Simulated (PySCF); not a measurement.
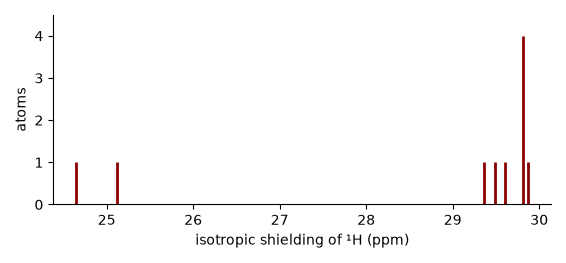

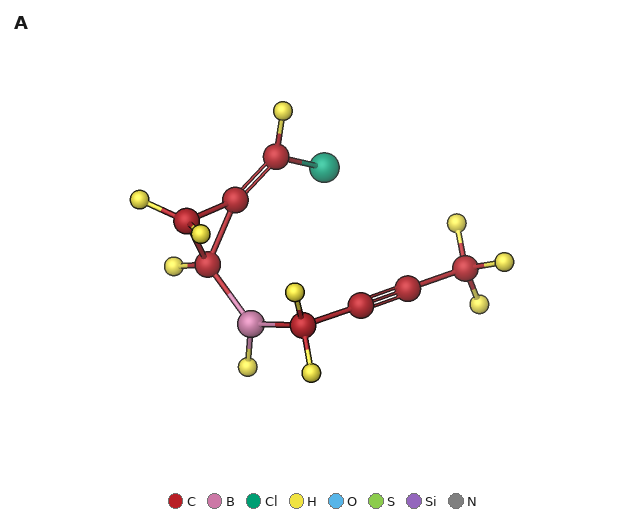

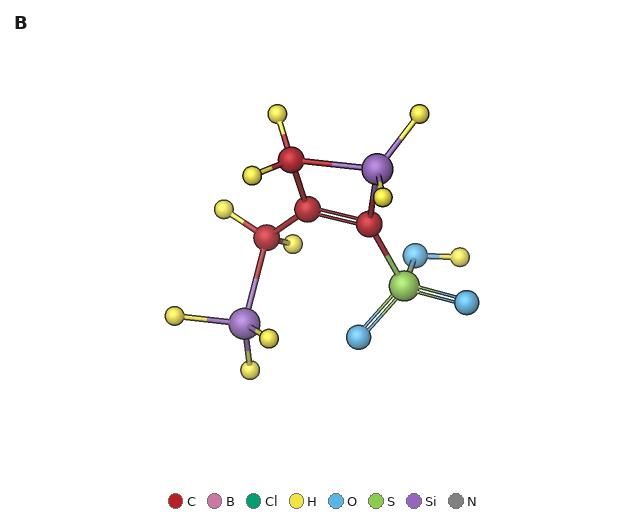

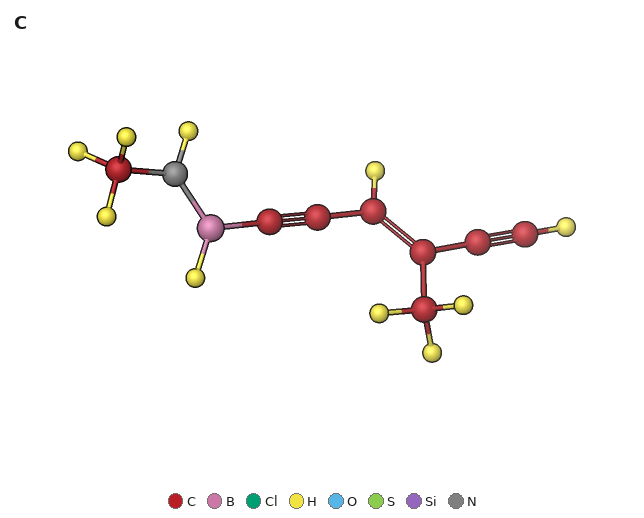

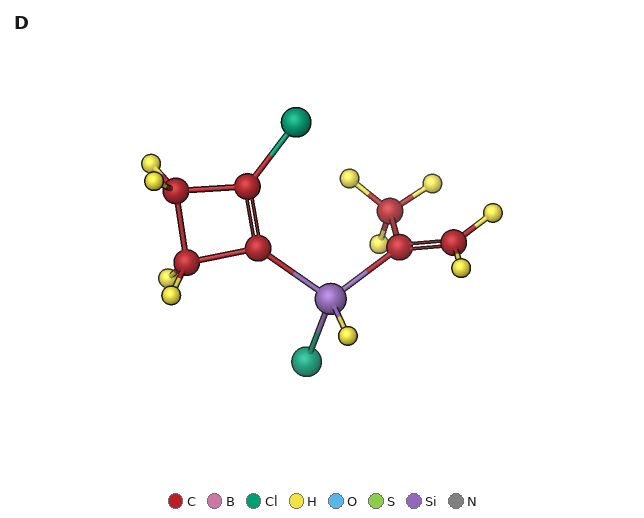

The sticks are computed shieldings of one of the molecules, for one fixed geometry (GFN2-xTB) with near-equal lines merged to their mean. Low shielding means a high chemical shift. Method: GIAO PBE0/pcSseg-1 NMR shielding, non-relativistic, gas phase (PySCF 2.14.0).

**Match the spectrum to a structure.**

A, `CC#CCB[C@H]1C/C1=C/Cl`. Its 10 H atoms give lines at 24.64, 25.12, 29.36, 29.49, 29.60, 29.81 (4 atoms), 29.88 ppm.

The geometry is semi-empirical. Around B, Si such bond lengths and angles can be off by a tenth of an ångström or more and by several degrees, and values that hang on the shape move with them.

Cost: 4 timed runs behind this (PBE0/pcSseg-1 NMR shielding; inputs of 20 atoms) took 2.4 to 4.2 min of wall time each, on one thread of Intel Xeon at 2.5 GHz or Intel Xeon at 2.7 GHz. The hosts were shared, so the times are rough.
